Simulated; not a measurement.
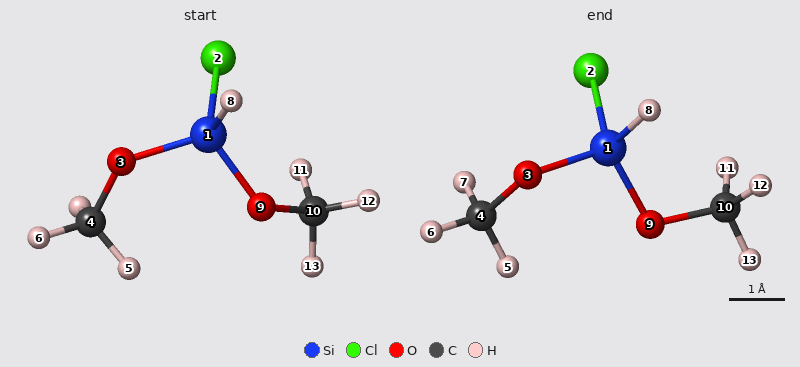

The structure of C2H7ClO2Si before (left) and after (right) a relaxation, at one scale.

Style: ball-and-stick. Shown at a tilt.

The run prepares the start of a later molecular dynamics calculation, from a guessed geometry.

The calculation used RKS revPBE/STO-3G.

The input:
```yaml
crystal:
  periodic: [false, false, false]
  atoms:
    - { symbol: Si, position_ang: [0.0, 0.0, 0.0] }
    - { symbol: Cl, position_ang: [0.0, 0.0, 2.13] }
    - { symbol: O, position_ang: [1.5842, 0.0, -0.5594] }
    - { symbol: C, position_ang: [2.3503, -1.1632, -0.836] }
    - { symbol: H, position_ang: [1.7187, -1.9052, -1.3675] }
    - { symbol: H, position_ang: [3.2179, -0.8926, -1.4733] }
    - { symbol: H, position_ang: [2.7141, -1.6023, 0.1163] }
    - { symbol: H, position_ang: [-0.6877, 1.1914, -0.4862] }
    - { symbol: O, position_ang: [-0.7913, -1.3709, -0.5594] }
    - { symbol: C, position_ang: [-1.5365, -2.2685, 0.2501] }
    - { symbol: H, position_ang: [-1.2251, -2.1576, 1.3097] }
    - { symbol: H, position_ang: [-2.6187, -2.04, 0.1571] }
    - { symbol: H, position_ang: [-1.349, -3.3106, -0.083] }
basis:
  gaussian: { orbitals: STO-3G }
hamiltonian:
  xc: revpbe
relax:
  f_tol: 0.02
  max_steps: 40
```

Command:
```bash
dft run input.yaml --threads 1 --pin off --max-ram 2048MiB --backend cpu --events-out ev --progress --plain --runs-dir out
```

What changed between the two?

Answer. Over 12 accepted moves (14 points after the start) the energy falls by 12.7 kcal/mol. The largest force component goes from 2.9 to 0.012 eV/Å. The line search rejected the trial steps at points 8, 11 of the run, counted from 0. H13 moves most after the best rigid fit: 0.72 Å. By element the largest moves are H 0.72 Å, O 0.65 Å, Cl 0.59 Å, Si 0.32 Å, C 0.24 Å. Some distances before and after: O3–C4 1.420 → 1.485 Å, Si1–O9 1.679 → 1.729 Å, Si1–O3 1.680 → 1.716 Å, Si1–Cl2 2.130 → 2.155 Å. Bond angles that change, for instance: Si1–O9–C10 125.0° → 110.8°, Si1–O3–C4 125.0° → 111.8°, H8–Si1–O9 109.5° → 114.7°. Among other motions, groups turn about Si1–O9 by about 60°, O9–C10 by about 45°, Si1–O3 by about 25°.

Limits of the set-up: STO-3G is a minimal basis, so the numbers are rough.

Run time: the revPBE/STO-3G relaxation behind this (13 atoms in its input) took 41 s (wall time) on one thread of AMD EPYC 7B13 (Zen 3), with a peak memory of 0.16 GiB. The host was shared with other jobs. The program was a development build.
